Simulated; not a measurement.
C2H5BO: geometry relaxation

- system: C2H5BO
- method: PBE/def2-SVP, RKS

The geometry comes from this level: PBE0-D4/def2-TZVP. Figures and captions count atoms from 1; the log counts them from 0 in places.

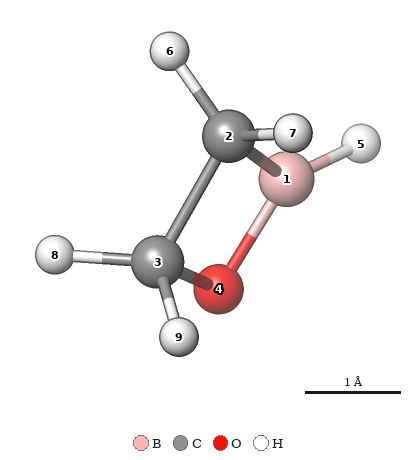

Figure 1. The input geometry (ball-and-stick view, seen at a tilt; atoms are numbered from 1 in the order of the input).

**Results in brief**

- outcome: converged
- total energy: −178.936984 hartree
- basis functions: 81
- largest force: 0.003 eV/Å
- SCF solution under orbital rotations: stable
- HOMO: −6.85 eV
- LUMO: −1.00 eV
- dipole moment: 1.78 D
- hardware: 1 thread of AMD EPYC (Zen 5), 16 GiB of memory available, shared host
- wall time: 5.4 s
- peak memory: 0.14 GiB

**Input**
```yaml
crystal:
  periodic: [false, false, false]
  atoms:
    - {symbol: B, position_ang: [-0.402600, 0.301700, -1.082000]}
    - {symbol: C, position_ang: [0.506000, 0.617000, 0.171000]}
    - {symbol: C, position_ang: [-0.098600, -0.719600, 0.617700]}
    - {symbol: O, position_ang: [-0.884800, -0.878500, -0.596200]}
    - {symbol: H, position_ang: [-0.697000, 0.772800, -2.139500]}
    - {symbol: H, position_ang: [0.236300, 1.479000, 0.782200]}
    - {symbol: H, position_ang: [1.586200, 0.614100, 0.021000]}
    - {symbol: H, position_ang: [-0.757600, -0.681300, 1.487200]}
    - {symbol: H, position_ang: [0.600600, -1.551500, 0.721500]}
basis:
  gaussian:
    orbitals: def2-SVP
hamiltonian:
  xc: pbe
relax:
  f_tol: 0.002
output: {orbitals: {seedname: orbitals}}
```

Launched with:
```bash
dft run job.yaml --threads 1 --pin off --max-ram 3480MiB --events-out events.jsonl --progress --plain --runs-dir runs
```

**Output**
```
The last accepted step is kept in runs//last_step.txt (removed where the run ends without a failure and the disk answers)
Functional definition: PBE
  name "PBE"
  parameter kappa = 0.804
  parameter beta = 0.06672455060314922
  exchange = pbe_x(kappa = kappa, mu = beta*pi^2/3)
  correlation = pbe_c(beta = beta)
903 factors; their error is unknown
mean field evaluation 1: about -4861.6419 eV, gradient 5.6e1 eV
mean field evaluation 2: about -4848.2989 eV, gradient 9.5e1 eV
mean field evaluation 4: about -4869.0270 eV, gradient 7.0e0 eV
mean field evaluation 8: about -4869.1285 eV, gradient 1.1e-1 eV
mean field evaluation 16: about -4869.0867 eV, gradient 7.7e-5 eV
mean field -4869.08670138 eV, -178.9356358903 hartree, gradient 1.1e-5 eV, S^2 0.000000; 0 other end points of the search recorded, 0 dependent functions left out
the calculation of the forces begins
reference -4869.08673224 eV, -178.9356370244 hartree; 15, 15 occupied and 66, 66 virtual orbitals, 903 factors
relax step   1: F+E_penalty+E_count = -4869.08670138 eV  Δ(F+E_penalty+E_count) = +0.000e0 eV  max|allowed force component| = 5.834e-1 eV/Å  Δτ_max = 0.0000 Å  (27 SCF iters, accepted)
these checks for a lower state are left out or cut short: starts, cluster_reference, orbital_swaps, neighbouring_geometries, increment
903 factors; their error is unknown
mean field -4869.11950373 eV, -178.9368413544 hartree, gradient 7.7e-6 eV, S^2 0.000000; 0 other end points of the search recorded, 0 dependent functions left out
the calculation of the forces begins
reference -4869.11953468 eV, -178.9368424918 hartree; 15, 15 occupied and 66, 66 virtual orbitals, 903 factors
relax step   2: F+E_penalty+E_count = -4869.11950373 eV  Δ(F+E_penalty+E_count) = -3.280e-2 eV  max|allowed force component| = 1.837e-1 eV/Å  Δτ_max = 0.0189 Å  (33 SCF iters, accepted)
these checks for a lower state are left out or cut short: starts, cluster_reference, orbital_swaps, neighbouring_geometries, increment
903 factors; their error is unknown
mean field evaluation 32: about -4869.1233 eV, gradient 7.9e-6 eV
mean field -4869.12331034 eV, -178.9369812448 hartree, gradient 7.9e-6 eV, S^2 0.000000; 0 other end points of the search recorded, 0 dependent functions left out
the calculation of the forces begins
reference -4869.12334134 eV, -178.9369823838 hartree; 15, 15 occupied and 66, 66 virtual orbitals, 903 factors
relax step   3: F+E_penalty+E_count = -4869.12331034 eV  Δ(F+E_penalty+E_count) = -3.807e-3 eV  max|allowed force component| = 3.576e-2 eV/Å  Δτ_max = 0.0108 Å  (32 SCF iters, accepted)
these checks for a lower state are left out or cut short: starts, cluster_reference, orbital_swaps, neighbouring_geometries, increment
903 factors; their error is unknown
mean field -4869.12334809 eV, -178.9369826319 hartree, gradient 2.3e-5 eV, S^2 0.000000; 0 other end points of the search recorded, 0 dependent functions left out
the calculation of the forces begins
reference -4869.12337909 eV, -178.9369837711 hartree; 15, 15 occupied and 66, 66 virtual orbitals, 903 factors
relax step   4: F+E_penalty+E_count = -4869.12334809 eV  Δ(F+E_penalty+E_count) = -3.775e-5 eV  max|allowed force component| = 1.320e-2 eV/Å  Δτ_max = 0.0007 Å  (21 SCF iters, accepted)
these checks for a lower state are left out or cut short: starts, cluster_reference, orbital_swaps, neighbouring_geometries, increment
903 factors; their error is unknown
mean field -4869.12335216 eV, -178.9369827815 hartree, gradient 4.5e-5 eV, S^2 0.000000; 0 other end points of the search recorded, 0 dependent functions left out
the calculation of the forces begins
reference -4869.12338316 eV, -178.9369839208 hartree; 15, 15 occupied and 66, 66 virtual orbitals, 903 factors
relax step   5: F+E_penalty+E_count = -4869.12335216 eV  Δ(F+E_penalty+E_count) = -4.070e-6 eV  max|allowed force component| = 1.966e-3 eV/Å  Δτ_max = 0.0003 Å  (19 SCF iters, accepted)
```

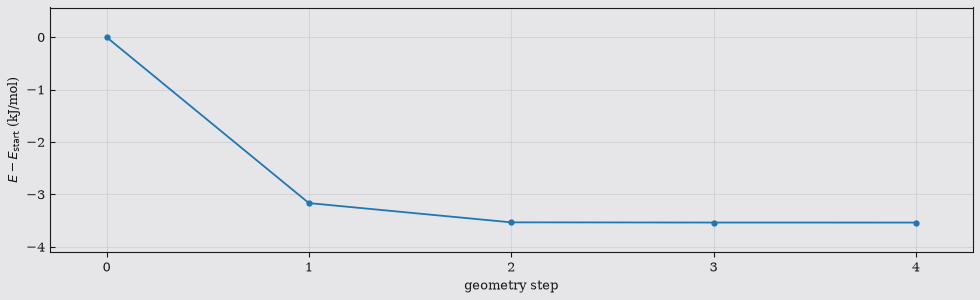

Figure 2. Progress of the relaxation, step by step (the first geometry is step 0 here and step 1 in the log).

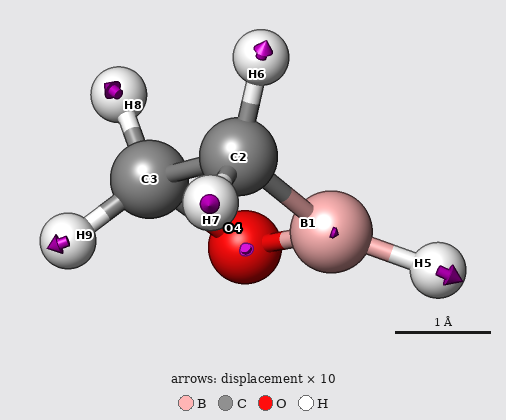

Figure 3. The starting structure with the displacements as pink arrows, magnified 10 times (ball-and-stick view, seen at an oblique angle). The two geometries are laid on each other by the best rigid fit. The energy falls by 3.54 kJ/mol in 4 geometry steps. The largest force component goes from 0.58 to 0.002 eV/Å. H5 moves most after the best rigid fit: 0.030 Å. By element the largest moves are H 0.030 Å, O 0.014 Å, B 0.009 Å, C 0.007 Å. Among the contacts that change: B1–H5 1.195 → 1.215 Å, C2–H6 1.091 → 1.108 Å, C3–O4 1.455 → 1.469 Å, B1–C2 1.580 → 1.592 Å. (Atoms are counted from 1 in the order of the input.)

```
903 factors; their error is unknown
mean field -4869.12335216 eV, -178.9369827815 hartree, gradient 4.5e-5 eV, S^2 0.000000; 1 other end points of the search recorded, 0 dependent functions left out
the calculation of the forces begins
reference -4869.12338316 eV, -178.9369839208 hartree; 15, 15 occupied and 66, 66 virtual orbitals, 903 factors
Total energy: -4869.12338316 eV, -178.9369839208 hartree
Atom 0 at    -0.404925     0.304937    -1.089864 Å, force    -0.000864    -0.000115    -0.001608 eV/Å
Atom 1 at     0.510419     0.621859     0.173365 Å, force     0.001966     0.001822     0.001544 eV/Å
Atom 2 at    -0.099969    -0.724540     0.620888 Å, force    -0.000354     0.000496    -0.001296 eV/Å
Atom 3 at    -0.893858    -0.885570    -0.604099 Å, force    -0.000465    -0.000870     0.000223 eV/Å
Atom 4 at    -0.707844     0.779729    -2.166671 Å, force     0.000275    -0.000261     0.000823 eV/Å
Atom 5 at     0.238272     1.499868     0.792032 Å, force    -0.000149    -0.000335    -0.000124 eV/Å
Atom 6 at     1.607761     0.622383     0.019883 Å, force    -0.000413    -0.000270    -0.000054 eV/Å
Atom 7 at    -0.768720    -0.691623     1.506635 Å, force    -0.000024    -0.000174     0.000263 eV/Å
Atom 8 at     0.607364    -1.573344     0.730731 Å, force     0.000029    -0.000293     0.000228 eV/Å
Dipole moment:     0.211308     0.069379     0.295922 e Å
```

**Trajectory as extended XYZ (Å, eV, eV/Å), 5 frames, from step=1 to step=5**
```
9
Properties=species:S:1:pos:R:3:forces:R:3 step=1 energy=-4869.08670
B    -0.4026    0.3017   -1.0820    0.1351   0.1620   0.0544
C     0.5060    0.6170    0.1710   -0.0999  -0.1152  -0.0442
C    -0.0986   -0.7196    0.6177    0.0372   0.2481  -0.2152
O    -0.8848   -0.8785   -0.5962   -0.4262  -0.4848  -0.2045
H    -0.6970    0.7728   -2.1395   -0.1349   0.1777  -0.4410
H     0.2363    1.4790    0.7822   -0.1295   0.4828   0.3144
H     1.5862    0.6141    0.0210    0.5834   0.0257  -0.0876
H    -0.7576   -0.6813    1.4872   -0.3515  -0.0114   0.5198
H     0.6006   -1.5515    0.7215    0.3863  -0.4849   0.1040
9
Properties=species:S:1:pos:R:3:forces:R:3 step=2 energy=-4869.11950
B    -0.4042    0.3024   -1.0857    0.0503   0.1159  -0.0412
C     0.5092    0.6200    0.1734   -0.0220  -0.0170  -0.0205
C    -0.1006   -0.7233    0.6183    0.0514   0.0613   0.0231
O    -0.8909   -0.8838   -0.6008   -0.1678  -0.1837  -0.0897
H    -0.7033    0.7779   -2.1565   -0.0424   0.0446  -0.1263
H     0.2370    1.4943    0.7884   -0.0335   0.1275   0.0891
H     1.6015    0.6201    0.0191    0.1580   0.0049  -0.0187
H    -0.7657   -0.6876    1.4999   -0.0982  -0.0119   0.1492
H     0.6055   -1.5663    0.7268    0.1042  -0.1416   0.0351
9
Properties=species:S:1:pos:R:3:forces:R:3 step=3 energy=-4869.12331
B    -0.4050    0.3046   -1.0895    0.0081   0.0229  -0.0145
C     0.5104    0.6217    0.1735   -0.0016   0.0030  -0.0042
C    -0.1005   -0.7247    0.6202    0.0229   0.0028   0.0358
O    -0.8934   -0.8855   -0.6036   -0.0268  -0.0226  -0.0201
H    -0.7073    0.7803   -2.1663   -0.0017  -0.0054   0.0038
H     0.2378    1.4999    0.7916    0.0013   0.0009   0.0034
H     1.6075    0.6222    0.0192    0.0024  -0.0001   0.0024
H    -0.7684   -0.6917    1.5067   -0.0026  -0.0004  -0.0032
H     0.6073   -1.5731    0.7311   -0.0021  -0.0010  -0.0033
9
Properties=species:S:1:pos:R:3:forces:R:3 step=4 energy=-4869.12335
B    -0.4049    0.3048   -1.0900    0.0011   0.0039   0.0014
C     0.5105    0.6219    0.1734   -0.0012  -0.0021  -0.0023
C    -0.1001   -0.7246    0.6206    0.0071   0.0014   0.0132
O    -0.8939   -0.8855   -0.6039   -0.0050  -0.0027  -0.0080
H    -0.7077    0.7799   -2.1667   -0.0003  -0.0018   0.0005
H     0.2381    1.4999    0.7920    0.0006  -0.0009  -0.0004
H     1.6078    0.6223    0.0198   -0.0006   0.0003   0.0008
H    -0.7685   -0.6917    1.5068   -0.0004   0.0005  -0.0028
H     0.6073   -1.5734    0.7309   -0.0013   0.0013  -0.0025
9
Properties=species:S:1:pos:R:3:forces:R:3 step=5 energy=-4869.12335
B    -0.4049    0.3049   -1.0899   -0.0009  -0.0001  -0.0016
C     0.5104    0.6219    0.1734    0.0020   0.0018   0.0015
C    -0.1000   -0.7245    0.6209   -0.0004   0.0005  -0.0013
O    -0.8939   -0.8856   -0.6041   -0.0005  -0.0009   0.0002
H    -0.7078    0.7797   -2.1667    0.0003  -0.0003   0.0008
H     0.2383    1.4999    0.7920   -0.0001  -0.0003  -0.0001
H     1.6078    0.6224    0.0199   -0.0004  -0.0003  -0.0001
H    -0.7687   -0.6916    1.5066    0.0000  -0.0002   0.0003
H     0.6074   -1.5733    0.7307    0.0000  -0.0003   0.0002
```

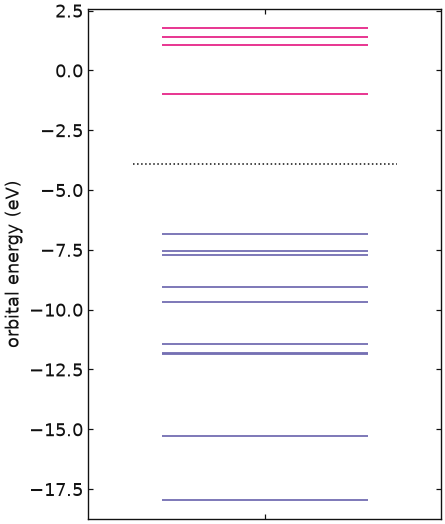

Figure 4. Orbital energies near the frontier; the dotted line parts filled from empty levels, and levels within 0.02 eV of each other stand side by side. Highest filled −6.85 eV, lowest empty −1.00 eV, 5.85 eV apart.

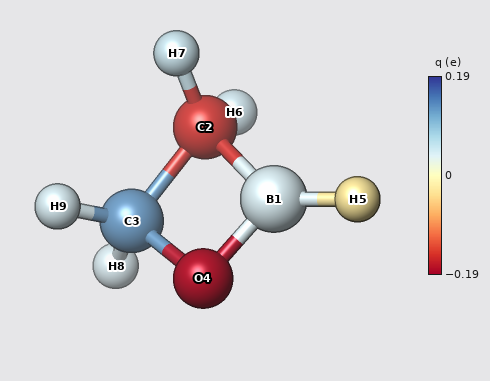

Figure 5. Mulliken charges, as the colour of each atom (ball-and-stick view, seen at a tilt; atoms are numbered from 1 in the order of the input; Mulliken charges depend strongly on the basis). By element: B +0.04, C −0.16 to +0.13, O −0.18 and H −0.02 to +0.05 e.
